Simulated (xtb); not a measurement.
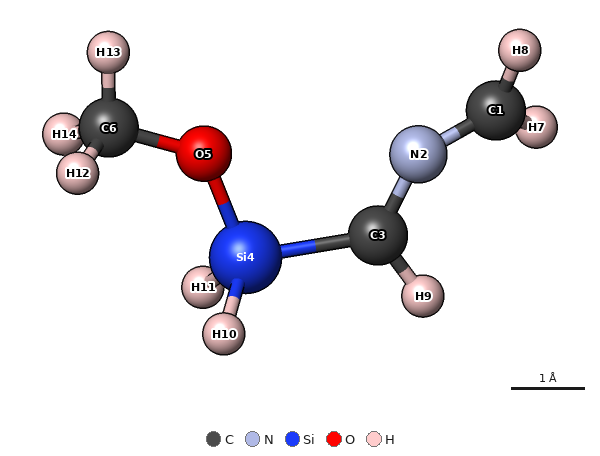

**Figure 1.** The input geometry (ball-and-stick view, seen at a tilt; atoms are numbered from 1 in the order of the input).

# Energy and gradient calculation of C$_{3}$H$_{8}$NOSi

System: C$_{3}$H$_{8}$NOSi, multiplicity 2.
Method: GFN1-xTB (xtb 6.7.1).

The geometry comes from this level: GFN2-xTB.

### The input (coord)
```
$coord angs
     0.7067500    -2.7851500    -1.0664900  C
     0.7022000    -1.6538800    -0.4732900  N
     0.4641000    -1.2580000     0.7372900  C
    -0.0837100     0.4767400     1.1421700  Si
    -0.2763300     1.1594500    -0.3129100  O
    -0.6937600     2.4515200    -0.6167700  C
     0.2158900    -3.6722200    -0.6717400  H
     1.1579700    -2.8478400    -2.0428900  H
     0.6622800    -1.9308400     1.5726800  H
     0.9075700     1.2026700     1.9521800  H
    -1.3457000     0.4655700     1.9010800  H
    -0.0359600     3.1957000    -0.1596800  H
    -0.6685400     2.5693900    -1.7009900  H
    -1.7127600     2.6269100    -0.2606500  H
$end
```

Launched with:
```bash
xtb coord --gfn1 --grad -u 1 -P 1 > xtb.out
```

### Log
```
* xtb version 6.7.1
   ID    Z sym.   atoms
    1    6 C      1, 3, 6
    2    7 N      2
    3   14 Si     4
    4    8 O      5
    5    1 H      7-14

           -------------------------------------------------
          |                Calculation Setup                |
           -------------------------------------------------

          program call               : xtb coord --gfn1 --grad -u 1 -P 1
          coordinate file            : coord
          omp threads                :                     1

########################################################################
[WARNING] Please study the warnings concerning your input carefully
-1- prog_main_parseArguments: The use of '--gfn1' is discouraged, please use '--gfn 1' next time
########################################################################

           -------------------------------------------------
          |                 G F N 1 - x T B                 |
           -------------------------------------------------

      * Hamiltonian:
        H0-scaling (s, p, d)           1.850000    2.250000    2.000000
        zeta-weighting                 0.000000
      * Dispersion:
        s8                             2.400000
        a1                             0.630000
        a2                             5.000000
        s9                             0.000000
      * Repulsion:
        kExp                           1.500000
        rExp                           1.000000
      * Coulomb:
        alpha                          2.000000
        third order                    atomic
        anisotropic                    false
      * Halogen bond correction:
        rad-scale                      1.300000
        damping                        0.440000

          ...................................................
          :                      SETUP                      :
          :.................................................:
          :  # basis functions                  46          :
          :  # atomic orbitals                  45          :
          :  # shells                           29          :
          :  # electrons                        35          :
          :  # halogen bonds                     0          :
          :  max. iterations                   250          :
          :  Hamiltonian                  GFN1-xTB          :
          :  restarted?                      false          :
          :  GBSA solvation                  false          :
          :  PC potential                    false          :
          :  electronic temp.          300.0000000     K    :
          :  accuracy                    1.0000000          :
          :  -> integral cutoff          0.2500000E+02      :
          :  -> integral neglect         0.1000000E-07      :
          :  -> SCF convergence          0.1000000E-05 Eh   :
          :  -> wf. convergence          0.2000000E-04 e    :
          :  Broyden damping             0.4000000          :
          :  net charge                          0          :
          :  unpaired electrons                  1          :
          ...................................................

 iter      E             dE          RMSdq      gap      omega  full diag
   1    -20.5484206 -0.205484E+02  0.781E+00    2.88       0.0  T
   2    -20.5992594 -0.508388E-01  0.455E+00    2.62       1.0  T
   3    -20.5953589  0.390046E-02  0.129E+00    2.76       1.0  T
   4    -20.6036177 -0.825880E-02  0.243E-01    2.65       1.0  T
   5    -20.6040195 -0.401715E-03  0.584E-02    2.67       1.0  T
   6    -20.6040768 -0.573261E-04  0.144E-02    2.67       1.9  T
   7    -20.6040777 -0.935714E-06  0.464E-03    2.67       5.8  T
   8    -20.6040778 -0.606723E-07  0.115E-03    2.67      23.2  T
   9    -20.6040778 -0.421018E-08  0.315E-04    2.67      84.9  T
  10    -20.6040778 -0.749786E-09  0.589E-05    2.67     453.9  T
  11    -20.6040778 -0.107470E-10  0.116E-05    2.67    2313.2  T

   *** convergence criteria satisfied after 11 iterations ***

         #    Occupation            Energy/Eh            Energy/eV
      -------------------------------------------------------------
         1        2.0000           -0.7791820             -21.2026
       ...           ...                  ...                  ...
        12        2.0000           -0.4964318             -13.5086
        13        2.0000           -0.4826831             -13.1345
        14        2.0000           -0.4745042             -12.9119
        15        2.0000           -0.4480442             -12.1919
        16        2.0000           -0.4432059             -12.0602
        17        2.0000           -0.4052242             -11.0267
        18        1.0000           -0.3372566              -9.1772 (HOMO)
        19                         -0.2392256              -6.5097 (LUMO)
        20                         -0.1696007              -4.6151
        21                         -0.1387526              -3.7757
        22                         -0.1271424              -3.4597
        23                         -0.1049577              -2.8560
       ...                                ...                  ...
        45                          1.3640711              37.1183
      -------------------------------------------------------------
                  HL-Gap            0.0980311 Eh            2.6676 eV
             Fermi-level           -0.3297408 Eh           -8.9727 eV

 SCC (total)                   0 d,  0 h,  0 min,  0.019 sec
 SCC setup                      ...        0 min,  0.000 sec (  0.592%)
 Dispersion                     ...        0 min,  0.000 sec (  0.306%)
 classical contributions        ...        0 min,  0.000 sec (  0.161%)
 integral evaluation            ...        0 min,  0.004 sec ( 21.702%)
 iterations                     ...        0 min,  0.006 sec ( 30.909%)
 molecular gradient             ...        0 min,  0.008 sec ( 44.794%)
 printout                       ...        0 min,  0.000 sec (  1.446%)

         :::::::::::::::::::::::::::::::::::::::::::::::::::::
         ::                     SUMMARY                     ::
         :::::::::::::::::::::::::::::::::::::::::::::::::::::
         :: total energy             -20.378987881104 Eh    ::
         :: gradient norm              0.054538094723 Eh/a0 ::
         :: HOMO-LUMO gap              2.667560840739 eV    ::
         ::.................................................::
         :: SCC energy               -20.604077788142 Eh    ::
         :: -> electrostatic           0.038339935475 Eh    ::
         :: repulsion energy           0.229794644645 Eh    ::
         :: dispersion energy         -0.004704737607 Eh    ::
         :: halogen bond corr.         0.000000000000 Eh    ::
         :: add. restraining           0.000000000000 Eh    ::
         :: total charge              -0.000000000000 e     ::
         :::::::::::::::::::::::::::::::::::::::::::::::::::::

           -------------------------------------------------
          |                Property Printout                |
           -------------------------------------------------

    * Orbital Energies and Occupations

         #    Occupation            Energy/Eh            Energy/eV
      -------------------------------------------------------------
         1        2.0000           -0.7791820             -21.2026
       ...           ...                  ...                  ...
         6        2.0000           -0.5871028             -15.9759
         7        2.0000           -0.5816614             -15.8278
         8        2.0000           -0.5795557             -15.7705
         9        2.0000           -0.5533615             -15.0577
        10        2.0000           -0.5400408             -14.6953
        11        2.0000           -0.5342941             -14.5389
        12        2.0000           -0.4964318             -13.5086
        13        2.0000           -0.4826831             -13.1345
        14        2.0000           -0.4745042             -12.9119
        15        2.0000           -0.4480442             -12.1919
        16        2.0000           -0.4432059             -12.0602
        17        2.0000           -0.4052242             -11.0267
        18        1.0000           -0.3372566              -9.1772 (HOMO)
        19                         -0.2392256              -6.5097 (LUMO)
        20                         -0.1696007              -4.6151
        21                         -0.1387526              -3.7757
        22                         -0.1271424              -3.4597
        23                         -0.1049577              -2.8560
        24                         -0.0788360              -2.1452
        25                         -0.0777031              -2.1144
        26                         -0.0679014              -1.8477
        27                         -0.0548053              -1.4913
        28                         -0.0480501              -1.3075
        29                         -0.0360985              -0.9823
       ...                                ...                  ...
        45                          1.3640711              37.1183
      -------------------------------------------------------------
                  HL-Gap            0.0980311 Eh            2.6676 eV
             Fermi-level           -0.3297408 Eh           -8.9727 eV

  Mulliken/CM5 charges         n(s)   n(p)   n(d)
     1C     0.07201  0.06152   0.994  2.934  0.000
     2N    -0.20410 -0.42007   1.485  3.719  0.000
     3C     0.02686  0.09778   1.029  2.944  0.000
     4Si    0.33349  0.12287   1.157  1.704  0.806
     5O    -0.39764 -0.46413   1.635  4.762  0.000
     6C     0.18437  0.06937   0.961  2.855  0.000
     7H     0.02202  0.08360   0.978  0.000  0.000
     8H     0.02422  0.08869   0.976  0.000  0.000
     9H     0.02216  0.08986   0.978  0.000  0.000
    10H    -0.07477  0.01181   1.075  0.000  0.000
    11H    -0.07938  0.00704   1.079  0.000  0.000
    12H     0.02298  0.08328   0.977  0.000  0.000
    13H     0.02477  0.08514   0.975  0.000  0.000
    14H     0.02301  0.08323   0.977  0.000  0.000

Wiberg/Mayer (AO) data.
largest (>0.10) Wiberg bond orders for each atom

 ---------------------------------------------------------------------------
     #   Z sym  total        # sym  WBO       # sym  WBO       # sym  WBO
 ---------------------------------------------------------------------------
     1   6 C    3.886 --     2 N    1.689     8 H    0.978     7 H    0.964
                             3 C    0.163
     2   7 N    3.313 --     1 C    1.689     3 C    1.494
     3   6 C    3.775 --     2 N    1.494     4 Si   1.085     9 H    0.937
                             1 C    0.163
     4  14 Si   4.543 --     5 O    1.373     3 C    1.085    11 H    0.932
                            10 H    0.928
     5   8 O    2.360 --     4 Si   1.373     6 C    0.918
     6   6 C    3.909 --    14 H    0.985    12 H    0.985    13 H    0.985
                             5 O    0.918
     7   1 H    1.003 --     1 C    0.964
     8   1 H    1.019 --     1 C    0.978
     9   1 H    1.002 --     3 C    0.937
    10   1 H    0.990 --     4 Si   0.928
    11   1 H    0.990 --     4 Si   0.932
    12   1 H    1.008 --     6 C    0.985
    13   1 H    1.017 --     6 C    0.985
    14   1 H    1.008 --     6 C    0.985
 ---------------------------------------------------------------------------

Topologies differ in total number of bonds
Writing topology from bond orders to xtbtopo.mol

 dipole moment from electron density (au)
     X       Y       Z
  -0.1968   0.1100   0.0881  total (Debye):    0.615

           -------------------------------------------------
          | TOTAL ENERGY              -20.378987881104 Eh   |
          | GRADIENT NORM               0.054538094723 Eh/α |
          | HOMO-LUMO GAP               2.667560840739 eV   |
           -------------------------------------------------

------------------------------------------------------------------------
------------------------------------------------------------------------
 total:
 *  cpu-time:     0 d,  0 h,  0 min,  0.028 sec
 * ratio c/w:     1.000 speedup
 SCF:
 *  cpu-time:     0 d,  0 h,  0 min,  0.019 sec
 * ratio c/w:     0.999 speedup
```

### Standard error
```
normal termination of xtb
```

### Summary

```tsv
quantity	value
outcome	converged
electrons treated	35
total energy	−20.378988 hartree
dispersion energy	−0.004705 hartree
basis functions	46
largest force	1.792 eV/Å
dipole moment	0.62 D
hardware	1 thread of Intel Xeon @ 2.50GHz (Skylake/Cascade Lake), 192 GiB of memory available, shared host
peak memory	0.07 GiB
```
